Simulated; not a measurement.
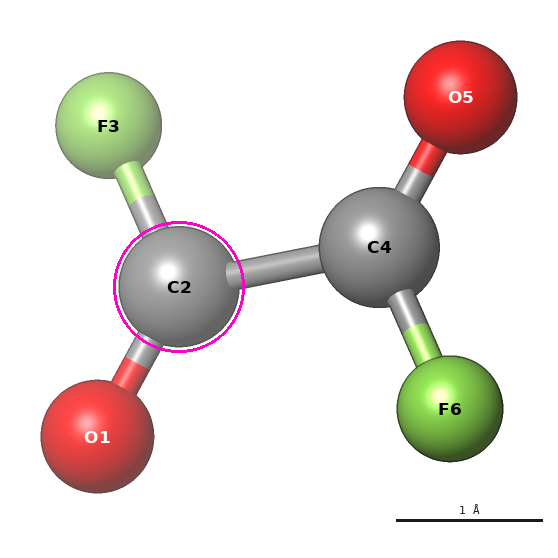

Source: calculation with the program.

Orthographic view. Atoms fade into the background with distance from the viewer. State: charge +1, doublet. Geometry: the geometry of the neutral molecule.

Question: Which atoms are bonded to the circled atom?

Answer: The circled atom is C2; it is bonded to O1, F3, C4.

Question: Which atom is nearest the viewer?

Answer: F6, 0.8 Å in front of the mean position.

Question: Which atom is farthest from the viewer?

Answer: F3, 0.8 Å behind the mean position.

Time and hardware: the PBE-D4/def2-TZVPP run behind this (6 atoms in its input) took 4.5 s of wall time on 2 threads of AMD EPYC 7R13. The host was shared, so the time is rough. The program was a development build.
